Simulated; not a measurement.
HfH$_{2}$SCl$_{4}$: several calculations on one system

**1. Relaxation**

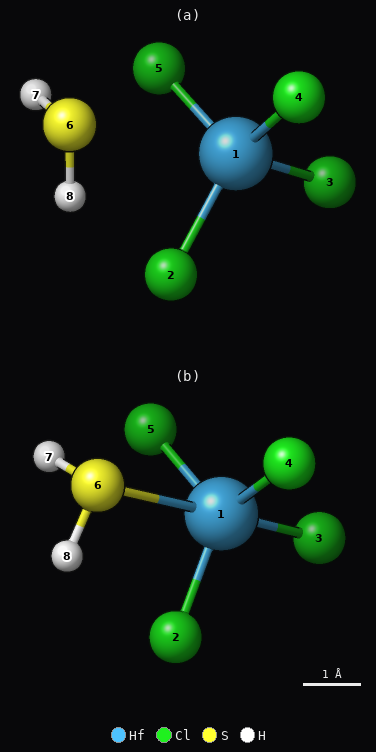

The structure of HfH2SCl4 before (top) and after (bottom) a relaxation, at one scale.

The picture is a ball-and-stick view, seen at a tilt.

The run was meant to prepare an end point of a later path (reaction) calculation, from a guessed geometry; whether the relaxed structure still is that end point isn't judged here.

The calculation used an electronic-structure code, RKS LDA/def2-SVP. Settings: no spin polarisation; force threshold 0.03 eV/Å; at most 50 steps.

Summarise the run.

The energy falls by 0.453 eV in 6 geometry steps. The largest force component goes from 1.6 to 0.028 eV/Å. The largest move after the best rigid fit is that of S6, 0.58 Å. By element the largest moves are S 0.58 Å, Hf 0.28 Å, H 0.27 Å, Cl 0.26 Å. Some distances before and after: Hf1–S6 3.737 → 2.892 Å, Hf1–Cl2 2.469 → 2.345 Å, Hf1–Cl5 2.318 → 2.343 Å, S6–H8 1.389 → 1.368 Å. New bonds form, among them: Hf1–S6 (3.74 → 2.89 Å). Bond angles that change, for instance: Cl2–Hf1–Cl3 105.4° → 98.9°, Cl2–Hf1–Cl5 112.4° → 118.0°, Cl4–Hf1–Cl5 111.8° → 117.4°. The run took 11 s on 4 threads of Arm Neoverse V2 (shared host), peak memory 0.21 GiB.

Limits of the set-up: the start holds two separate molecules, 2.6 Å apart at their closest, whose relative position is a soft coordinate and is computed without a dispersion correction.

**2. Relaxation**

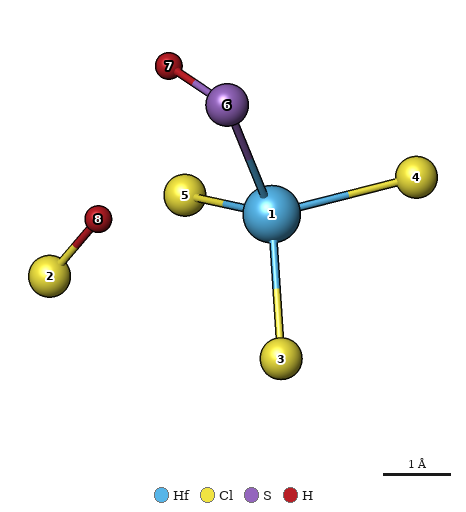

HfH$_{2}$SCl$_{4}$, before the relaxation. Style: ball-and-stick. Shown at a tilt.

The run was meant to prepare an end point of a later path (reaction) calculation, from a guessed geometry; whether the relaxed structure still is that end point isn't judged here.

The calculation used an electronic-structure code, RKS LDA/def2-SVP.

The input:
```yaml
crystal:
  periodic: [false, false, false]
  atoms:
    - { symbol: Hf, position_ang: [-0.634121, 0.204287, -0.517423] }
    - { symbol: Cl, position_ang: [-0.154106, -1.364563, 2.814824] }
    - { symbol: Cl, position_ang: [1.374748, 0.956537, 0.342543] }
    - { symbol: Cl, position_ang: [-0.946935, 1.445241, -2.432193] }
    - { symbol: Cl, position_ang: [-0.694887, -2.025047, -1.121989] }
    - { symbol: S, position_ang: [-2.57362, 0.779403, 0.984659] }
    - { symbol: H, position_ang: [-3.063376, -0.490006, 0.800138] }
    - { symbol: H, position_ang: [-1.067102, -0.378653, 2.74984] }
basis:
  gaussian: { orbitals: def2-SVP }
hamiltonian:
  xc: lda
relax:
  f_tol: 0.03
  max_steps: 50
```

Run as
```bash
dft run input.yaml --threads 4 --pin off --max-ram 5120MiB --backend cpu --events-out ev --progress --plain --runs-dir out
```

Q: Predict the outcome.

A: The largest move after the best rigid fit is that of Cl2, 1.87 Å. By element the largest moves are Cl 1.87 Å, H 1.84 Å, Hf 0.86 Å, S 0.72 Å. Near-neighbour distances that change, for instance: Cl2–H8 1.345 → 3.421 Å, Hf1–Cl2 3.714 → 2.341 Å, S6–H8 2.594 → 1.368 Å, Hf1–S6 2.520 → 2.827 Å. New bonds form, among them: Hf1–Cl2 (3.71 → 2.34 Å), S6–H8 (2.59 → 1.37 Å). Bonds break, among them: Cl2–H8 (1.35 → 3.42 Å). Among the angles between lasting bonds that change: Cl3–Hf1–S6 111.9° → 174.1°, Cl4–Hf1–S6 105.6° → 77.6°, Cl5–Hf1–S6 110.9° → 84.9°. Over 22 accepted moves (23 points after the start) the energy falls by 27.2 kcal/mol. The largest force component goes from 0.8 to 0.008 eV/Å. The line search rejected the trial step at point 20 of the run, counted from 0.

Final geometry:

```xyz
8

Hf   -0.0391    0.0681    0.0875
Cl    0.5169    0.3161    2.3480
Cl    2.0779    0.2256   -0.8557
Cl   -1.0962    1.8308   -1.0331
Cl   -0.6630   -2.0821   -0.5783
S    -2.5759    0.1458    1.3333
H    -3.3841   -0.3209    0.3337
H    -2.5959   -1.0562    1.9851
```

After the run, drawn alike:

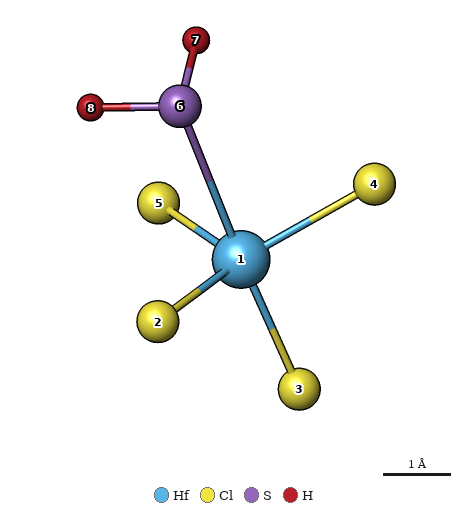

Limits of the set-up: the start holds two separate molecules, 2.6 Å apart at their closest, whose relative position is a soft coordinate and is computed without a dispersion correction.

**3. Path**

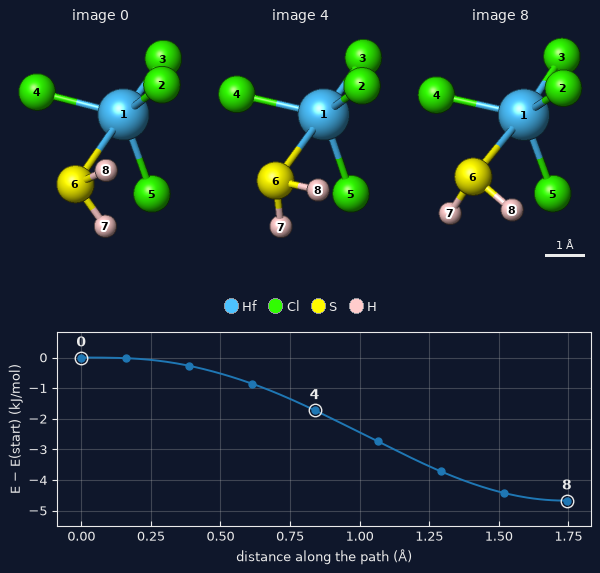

NEB run on HfH2SCl4. Images are numbered from 0 (start) to 8 (end). The picture is a ball-and-stick view, seen from a free direction.

Level of theory: RKS LDA/def2-SVP. Run with 7 movable images; climbing image; force threshold 0.05 eV/Å; iteration limit 60; starting path through a guess of the saddle point.

Q: Describe the mechanism and the energy profile.

A: No bond forms or breaks between the ends. No barrier shows: the energy is highest at the start, and the end lies 4.67 kJ/mol below the start. The band converged in 15 iterations. The largest component of the band force went from 4.3 to 0.044 eV/Å.
